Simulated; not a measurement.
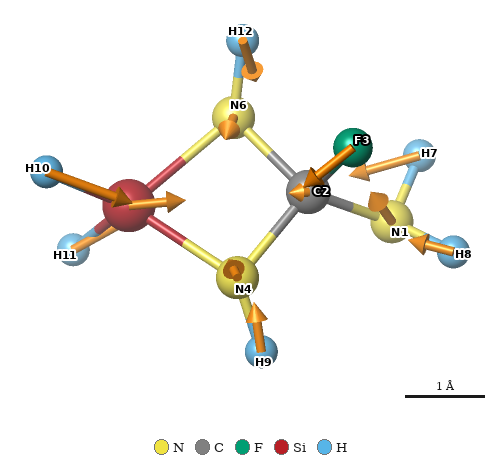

A relaxation of CH$_{6}$FN$_{3}$Si. The starting structure is drawn; orange arrows show the displacements, magnified 30 times. The two geometries are superimposed by the best rigid fit.

Style: ball-and-stick. Shown face on.

The start comes from PBE-D4/def2-SVP.

These are results of RKS PBE0-D4/def2-TZVP, not measurements. Set-up: force threshold 0.005 eV/Å; at most 150 steps.

Atoms of which element are displaced furthest, and by how much?

Answer. Hydrogen: up to 0.040 Å, against 0.028 Å for fluorine.

What happened in the run?

Answer. An H atom moves most after the best rigid fit: 0.040 Å. Largest moves by element: H 0.040 Å, F 0.028 Å, Si 0.024 Å, N 0.023 Å, C 0.009 Å. Some distances before and after: N–Si 1.765 → 1.734 Å, H–Si 1.504 → 1.486 Å, C–F 1.429 → 1.410 Å, H–N 1.022 → 1.006 Å. The energy falls by 1.47 kcal/mol in 6 accepted moves (7 points after the start). Largest force component: 0.62 eV/Å at the start, 0.0045 eV/Å at the end. The line search rejected the trial step at point 3 of the run, counted from 0. The run took 41 s on 4 threads of Arm Neoverse V1, on a shared host.
